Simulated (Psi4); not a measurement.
**BLYP/6-31G(d) (spherical functions) run of CH4FGeN (SMILES [H]/N=[C](/F)[GeH3])**

What is the vertical singlet–triplet gap of CH4FGeN at BLYP/6-31G* (spherical functions)? 

The results are computed with Psi4 1.11.

1 further run of the same task is left out (set aside as unsound or not needed). Runs told in other sessions of the task aren't counted.

### Step 1. The structure to begin with

CH4FGeN has 8 atoms, charge 0, and is taken as a singlet. SMILES: `[H]/N=[C](/F)[GeH3]`. The shape is that of a PBE0-D4/def2-TZVP optimisation.

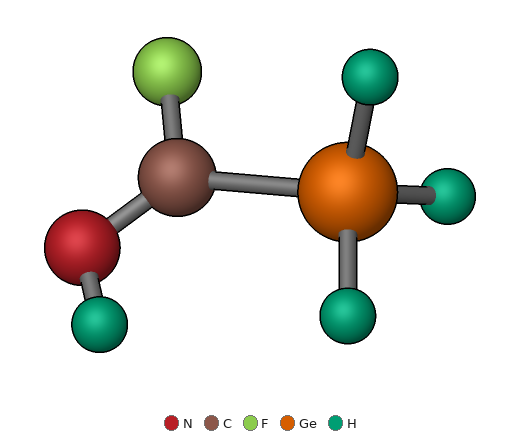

The structure, seen from a chosen angle (nitrogen red, carbon brown, fluorine green, germanium orange, hydrogen teal).

### Step 2. Energy and forces at BLYP/6-31G(d) (spherical functions)

File calc.py:

```python
import psi4

psi4.set_memory('2200 MB')
psi4.set_num_threads(1)
psi4.set_output_file('ch4fgen.out', False)

m = psi4.geometry("""
N
C 1 1.246064
F 2 1.345504 1 117.35015
Ge 2 1.977801 1 131.12572 3 179.97709
H 1 1.015835 2 111.20808 3 179.99373
H 4 1.531939 2 108.85543 1 -119.12724
H 4 1.533999 6 110.96278 2 -117.00607
H 4 1.531874 6 110.43461 7 -123.51613
symmetry c1
""")

psi4.set_options({
    'basis': '6-31G*',
    'puream': True,
    'e_convergence': 1e-09,
    'd_convergence': 1e-08,
    'scf_type': 'pk',
    'dft_radial_points': 99,
    'dft_spherical_points': 590,
})

e_tot, wfn = psi4.gradient("blyp", molecule=m, return_wfn=True)
print('gradient / Eh bohr^-1')
print(e_tot.np.round(6))
print(f'energy = {wfn.energy():.10f} Eh')
for k, v in sorted(psi4.core.scalar_variables().items()):
    print(f'{k:45s} {v:18.10f}')
```

Launch:

```console
$ python calc.py
```

ch4fgen.out:

```text
[...]
  Running in c1 symmetry.
[...]
  Nuclear repulsion =  257.992174955885957
[...]
  Multiplicity = 1
[...]
  Nalpha       = 29
  Nbeta        = 29
[...]
    Number of basis functions: 82
[...]
   @RKS iter   1: -2269.98419604012315   -1.44606e+00   3.55214e-02 ADIIS/DIIS
[...]
   @RKS iter  13: -2271.78848696224713   -1.72804e-11   9.33477e-09 DIIS
[...]
    Orbital Energies [Eh]
    ---------------------
    Doubly Occupied:
       1A   -397.183029     2A    -49.224181     3A    -43.851143
       4A    -43.850883     5A    -43.850852     6A    -24.309026
       7A    -14.018255     8A    -10.031224     9A     -5.998785
      10A     -4.217418    11A     -4.216828    12A     -4.216619
      13A     -1.114792    14A     -1.108632    15A     -1.108307
      16A     -1.106735    17A     -1.106038    18A     -1.105590
      19A     -0.827044    20A     -0.562454    21A     -0.521928
      22A     -0.448548    23A     -0.401375    24A     -0.395556
      25A     -0.328884    26A     -0.317985    27A     -0.301552
      28A     -0.266572    29A     -0.228221
[...]
  @RKS Final Energy: -2271.78848696224713
   => Energetics <=
    Nuclear Repulsion Energy =            257.9921749558859574
    One-Electron Energy =               -3674.1368216274995575
    Two-Electron Energy =                1247.6288974186859377
    DFT Exchange-Correlation Energy =    -103.2727377093195003
    Empirical Dispersion Energy =           0.0000000000000000
    VV10 Nonlocal Energy =                  0.0000000000000000
    Total Energy =                      -2271.7884869622471342
[...]
 Multipole Moments:
 ------------------------------------------------------------------------------------
     Multipole            Electronic (a.u.)      Nuclear  (a.u.)        Total (a.u.)
 ------------------------------------------------------------------------------------
 L = 1.  Multiply by 2.5417464519 to convert [e a0] to [Debye]
 Dipole X            :          0.0006509           -0.0006345            0.0000164
 Dipole Y            :          2.6491371           -1.7103004            0.9388367
 Dipole Z            :          5.1027858           -4.7617152            0.3410705
 Magnitude           :                                                    0.9988711
[...]
  -Total Gradient:
     Atom            X                  Y                   Z
    ------   -----------------  -----------------  -----------------
       1       -0.000001933508     0.007599980208     0.030253952873
       2        0.000011232363    -0.010528381130    -0.016905124986
       3       -0.000021321012     0.018617186950    -0.012103084407
       4        0.000014441897     0.000330438950    -0.000792997235
       5        0.000009577150    -0.009507536742     0.005410560548
       6       -0.005421228875    -0.000159905838    -0.004303876399
       7        0.000053911022    -0.006271220021     0.002835483183
       8        0.005355195528    -0.000103215253    -0.004394064373
[...]
```

Standard output:

```text
gradient / Eh bohr^-1
[[-2.0000e-06  7.6000e-03  3.0254e-02]
 [ 1.1000e-05 -1.0528e-02 -1.6905e-02]
 [-2.1000e-05  1.8617e-02 -1.2103e-02]
 [ 1.4000e-05  3.3000e-04 -7.9300e-04]
 [ 1.0000e-05 -9.5080e-03  5.4110e-03]
 [-5.4210e-03 -1.6000e-04 -4.3040e-03]
 [ 5.4000e-05 -6.2710e-03  2.8350e-03]
 [ 5.3550e-03 -1.0300e-04 -4.3940e-03]]
energy = -2271.7884869622 Eh
CURRENT ENERGY                                  -2271.7884869622
CURRENT REFERENCE ENERGY                        -2271.7884869622
DD SOLVATION ENERGY                                 0.0000000000
DFT FUNCTIONAL TOTAL ENERGY                     -2271.7884869622
DFT TOTAL ENERGY                                -2271.7884869622
DFT VV10 ENERGY                                     0.0000000000
DFT XC ENERGY                                    -103.2727377093
GRID ELECTRONS ALPHA                               28.9999995444
GRID ELECTRONS BETA                                28.9999995444
GRID ELECTRONS TOTAL                               57.9999990889
NUCLEAR REPULSION ENERGY                          257.9921749559
ONE-ELECTRON ENERGY                             -3674.1368216275
PCM POLARIZATION ENERGY                             0.0000000000
PE ENERGY                                           0.0000000000
SCF ITERATION ENERGY                            -2271.7884869622
SCF ITERATIONS                                     13.0000000000
SCF TOTAL ENERGY                                -2271.7884869622
TWO-ELECTRON ENERGY                              1247.6288974187
XC GRID RADIAL POINTS                              99.0000000000
XC GRID SPHERICAL POINTS                          590.0000000000
XC GRID TOTAL POINTS                           445226.0000000000
```

Run time: 14 s. Hardware: 1 thread of Intel Xeon Platinum 8488C (Sapphire Rapids), shared host; peak memory 1.1 GiB.

### Step 3. The triplet

File ch4fgen.xyz:

```xyz
8
CH4FGeN
N      1.895900     0.222300    -0.348500
C      0.908100     0.027300     0.385600
F      1.137400    -0.127100     1.702400
Ge    -1.019900    -0.103800    -0.035500
H      1.617200     0.325400    -1.319900
H     -1.766200     1.006900     0.710300
H     -1.149700     0.071600    -1.553900
H     -1.530700    -1.479600     0.403700
```

File run.py:

```python
import psi4

psi4.set_memory(2200000000)
psi4.set_num_threads(1)
psi4.set_output_file('run.log', False)

with open('ch4fgen.xyz') as f:
    atoms = ''.join(f.readlines()[2:])
geom = psi4.geometry('0 3\n' + atoms + 'symmetry c1\nno_reorient\nno_com')

psi4.set_options({
    'reference': 'uks',
    'puream': True,
    'e_convergence': 1e-09,
    'd_convergence': 1e-08,
    'scf_type': 'pk',
    'dft_radial_points': 99,
    'dft_spherical_points': 590,
    'maxiter': 100,
})

e_tot, wfn = psi4.gradient('blyp/6-31G*', return_wfn=True)
psi4.oeprop(wfn, 'MAYER_INDICES', 'LOWDIN_CHARGES', 'QUADRUPOLE')
print('gradient / Eh bohr^-1')
print(e_tot.np.round(6))
print(f'energy = {wfn.energy():.10f} Eh')
```

Launch:

```console
$ python run.py
```

run.log:

```text
[...]
  Running in c1 symmetry.
[...]
  Nuclear repulsion =  257.992179624617791
[...]
  Multiplicity = 3
[...]
  Nalpha       = 30
  Nbeta        = 28
[...]
    Number of basis functions: 82
[...]
   @UKS iter   1: -2269.61850980097552   -1.08037e+00   3.60846e-02 ADIIS/DIIS
[...]
   @UKS iter  16: -2271.60914045627487    0.00000e+00   9.34148e-09 DIIS
[...]
   @S^2 Observed:                2.003664527E+00
[...]
  @UKS Final Energy: -2271.60914045627487
   => Energetics <=
    Nuclear Repulsion Energy =            257.9921796246177905
    One-Electron Energy =               -3673.9707561435488969
    Two-Electron Energy =                1247.6610844971571623
    DFT Exchange-Correlation Energy =    -103.2916484345006722
    Empirical Dispersion Energy =           0.0000000000000000
    VV10 Nonlocal Energy =                  0.0000000000000000
    Total Energy =                      -2271.6091404562748721
  UHF NO Occupations:
  HONO-2 :   28  A 1.9991719
  HONO-1 :   29  A 1.0000000
[...]
  -Total Gradient:
     Atom            X                  Y                   Z
    ------   -----------------  -----------------  -----------------
       1       -0.069107563329    -0.021026414433     0.105996878943
       2        0.088309457626     0.020476077613    -0.086767593613
       3        0.006735982139     0.005784202007    -0.038362557863
       4       -0.016015216857    -0.002594411055     0.008660698903
       5       -0.025107189644    -0.004674258280     0.016720862762
       6        0.008275313433    -0.007631592521    -0.007713252515
       7        0.000622523244    -0.000886135396     0.007024459025
       8        0.006297482880     0.010551060619    -0.005541624056
[...]
 Multipole Moments:
 ------------------------------------------------------------------------------------
     Multipole            Electronic (a.u.)      Nuclear  (a.u.)        Total (a.u.)
 ------------------------------------------------------------------------------------
 L = 1.  Multiply by 2.5417464519 to convert [e a0] to [Debye]
 Dipole X            :         11.8076558          -12.3015502           -0.4938944
 Dipole Y            :          5.3717011           -5.3314843            0.0402168
 Dipole Z            :        -23.9032604           23.2434424           -0.6598180
 Magnitude           :                                                    0.8251720
 L = 2.  Multiply by 1.3450342976 to convert [e a0^2] to [Debye ang]
 Quadrupole XX       :       -328.3132698          301.5334412          -26.7798286
 Quadrupole XY       :        -21.5769966           21.8404184            0.2634219
[...]
```

Standard output:

```text
gradient / Eh bohr^-1
[[-0.069108 -0.021026  0.105997]
 [ 0.088309  0.020476 -0.086768]
 [ 0.006736  0.005784 -0.038363]
 [-0.016015 -0.002594  0.008661]
 [-0.025107 -0.004674  0.016721]
 [ 0.008275 -0.007632 -0.007713]
 [ 0.000623 -0.000886  0.007024]
 [ 0.006297  0.010551 -0.005542]]
energy = -2271.6091404563 Eh
```

It took 21 s on 1 thread of Intel Xeon Platinum 8488C (Sapphire Rapids), shared host; peak memory 1.1 GiB.

### Step 4. What came out

Level: BLYP/6-31G* (spherical functions).

| quantity | value |
| --- | --- |
| singlet: total energy | -2271.78849 Eh |
| singlet: dipole moment | 2.54 D |
| singlet: HOMO energy | -6.21 eV |
| singlet: LUMO energy | -1.04 eV |
| singlet: HOMO–LUMO gap | 5.17 eV |
| singlet: largest force on an atom | 1.604 eV/Å |
| triplet: total energy | -2271.60914 Eh |
| triplet: dipole moment | 2.10 D |
| triplet: HOMO energy (highest over α and β) | -1.42 eV |
| triplet: ⟨S²⟩ | 2.004 |
| triplet: largest force on an atom | 6.596 eV/Å |
| vertical energy of the triplet above the singlet | 4.880 eV |

**Reading.** At this shape the triplet lies 4.88 eV (471 kJ/mol) above the singlet. The largest force (singlet) is 1.60 eV/Å: the shape isn't a stationary point for this species at this level. With no_com the log's rotational constants are taken about the origin, not the centre of mass, so they aren't the molecule's.
